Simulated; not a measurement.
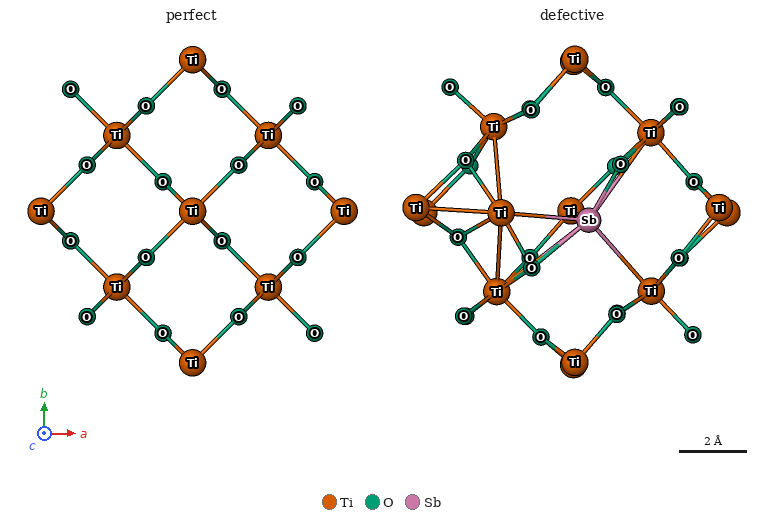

Left: perfect TiO$_{2}$. Right: the same region with a pair of point defects, after relaxing the atoms in a supercell of 72 sites. The picture is a ball-and-stick view of the atoms within 5.4 Å of one point, in a slice 3.4 Å thick across the line of sight, seen along the c axis.

Method: DFT, PBEsol, PAW, plane waves. Settings: plane-wave cutoff 420 eV; k-point mesh 1 × 1 × 1; mesh shifted by (0.25, 0.25, 0.25); no spin polarisation. Fermi-Dirac smearing of 0.01 eV. A uniform background neutralises the charged cell. The axes drawn are those of the host's conventional cell.

> What kind of defect was made?

An oxygen atom is replaced by antimony and an oxygen atom is taken out (a vacancy), the two sites 2.5 Å apart.

The charge state of the cell is −1.

> What does the relaxation do around it?

In the host the O atom has 3 Ti at 1.94 to 1.98 Å; the Sb atom ends with 3 O at 2.01 to 2.32 Å. Around the empty O site the host had 3 Ti at 1.94 to 1.98 Å; after relaxation the nearest atoms are 1 Sb at 2.01 Å, 3 Ti at 2.17 to 2.31 Å. Of the host's atoms, a titanium atom moves furthest from its site, by 2.19 Å. The Sb atom itself moves 1.19 Å from where it was put.

Limits of the set-up: the cell is charged, on a uniform background, and energies carry no finite-size correction.

Cost: the PBEsol relaxation behind this (71 atoms in its input) took 26 s of wall time on one NVIDIA GB200 GPU, with 8 threads of Arm Neoverse V2. The command was `dft run in.yaml --threads 8 --pin off --max-ram 118750MiB --runs-dir r --events-out ev --progress --plain --backend cuda --devices 0, --max-vram 170GiB`. The machine was shared with other jobs. The program was a development build.
